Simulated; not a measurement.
# Run report: SnO2, single-point calculation

System: SnO2 (slab, 6 atoms in the cell).
Method: DFT, PBE, dispersion d3bj, paw_fr, spin-orbit coupling.

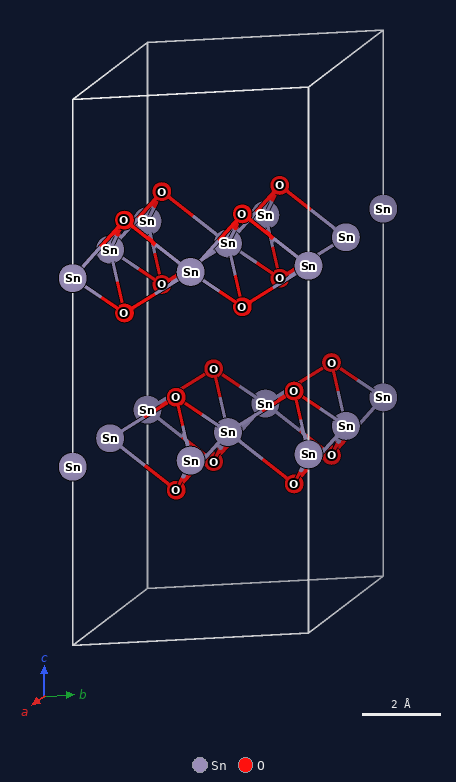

Figure 1. The input geometry (ball-and-stick view of the 2 × 2 repeat of the cell, with the vacuum cut short, seen slightly off an axis). Near neighbours in the crystal (not all of them lie inside the picture): Sn has 6 O at 2.17 Å; O has 3 Sn at 2.17 Å.

## Input file
```yaml
crystal:
  lattice:
    - [3.0903697235, 0.0, 0.0]
    - [-1.5451848618, 2.6763386877, 0.0]
    - [0.0, 0.0, 42.4438987264]
  atoms:
    - { symbol: Sn, position: [0.0, 0.0, 0.4411662804] }
    - { symbol: O, position: [0.3333333333, 0.6666666667, 0.4700984781] }
    - { symbol: O, position: [0.3333333333, 0.6666666667, 0.4121768755] }
    - { symbol: Sn, position: [0.0, 0.0, 0.5588337196] }
    - { symbol: O, position: [0.6666666667, 0.3333333333, 0.5878231245] }
    - { symbol: O, position: [0.6666666667, 0.3333333333, 0.5299015219] }
  periodic: [true, true, false]
  symmetry: { detect: false }
kpoints:
  mp_grid: { grid: [12, 12, 1] }
hamiltonian:
  xc: pbe
  dispersion: d3bj
  pseudopotentials: { kind: paw_fr }
scf:
  occupations: { method: gaussian, width: 0.02 }
output:
  forces: true
  eigenvalues: true
  stress: true
magnetization:
  noncollinear: true
  spin_orbit: true
accuracy: low
```

Run on 1 thread of Intel Xeon @ 2.70GHz, 189 GiB of memory available, shared host.

Command:
```bash
dft run input.yaml --threads 1 --pin off --max-ram 2560MiB --backend cpu --events-out ev --progress --plain --runs-dir out
```

## What the program printed
```
Engine: dft, x86_64-unknown-linux-gnu
Pseudopotentials: kind: paw_fr
Pseudopotential: Sn, paw_fr, valence charge 14, recommended cutoff 420 eV (normal), Sn.paw#standard-fr
Pseudopotential: O, paw_fr, valence charge 6, recommended cutoff 420 eV (normal), O.paw#standard-fr
Functional definition: PBE
  parameter kappa = 0.804
  parameter beta = 0.06672455060314922
  exchange = pbe_x(kappa = kappa, mu = beta*pi^2/3)
  correlation = pbe_c(beta = beta)
non-collinear run that drives no moment, with spin-orbit: no starting moment large enough to seed its density (crystal.atoms[].spin), no starting occupations that ask for one, no magnetisation constraint and no magnetic field, so the semilocal B_xc is pinned to zero
name one with --spill-dir DIR, on a local disk that has 495.1 MiB free on top of a fifth of its size, which is kept free (a 1 TiB disk: 205.29 GiB free)
with nothing else changed it takes a maximum of at least 2.68 GiB, with nothing to spare, and 2.95 GiB leaves up to a tenth: --max-ram 2.95GiB where that set the maximum, else more of the term that did, and with no share typed, where 2.95 GiB is over 0.88 of the host's memory or its container's limit, a share of 0.88 or more that holds the maximum too (--max-ram-frac F), where one does; The budget is ten elevenths of this run's memory maximum, which was set by `override`, `--max-ram`. Only more of that lifts it, as far as the next of its terms, where there is one: `probe`, the memory found free on the host or within its container's limit (plus what this process already holds); `hard-limit-fraction`, `--max-ram-frac`'s share of the host's memory or its container's limit, at most the whole. Or run on fewer --threads (every phase holds memory for each worker), or reduce the deck (k-points, bands, cutoff, basis.xc_grid; a resume cannot: its deck is fixed); --dry-run prints the memory plan (there is none under scf.eigensolver.kind: dense, nor of a phonons: deck that is refused for the q-mesh of its integrals; under relax.cell it leaves out what runs after the relaxation; the manual's page Python interface lists what else it leaves out, under The engine at run.memory_plan())
```

## What the run reported

```json
{"quantity": "outcome", "value": "refused by the program"}
```

## What went wrong

Settings chosen away from the usual ones: crystal.symmetry set to {"detect": false}; hamiltonian.pseudopotentials set to {"kind": "paw_fr"}; magnetization set to {"noncollinear": true, "spin_orbit": true}; accuracy set to low; basis.ecutwfc removed. The program refused the input: “memory limit exceeded: the `scf loop` phase needs 2.68 GiB against the run's memory maximum of 2.50 GiB; largest carriers: wavefunctions 1.88 GiB, unmodelled-tail allowance 0.28 GiB, density mixer 0.10 GiB, ion tables 0.10 GiB, plane-wave basis 0.06 GiB …” The input asks for low accuracy.

Run time: the run behind this (6 atoms in its input) lasted 1 s of wall time on one thread of Intel Xeon at 2.7 GHz. The machine was shared, and the program was a development build.
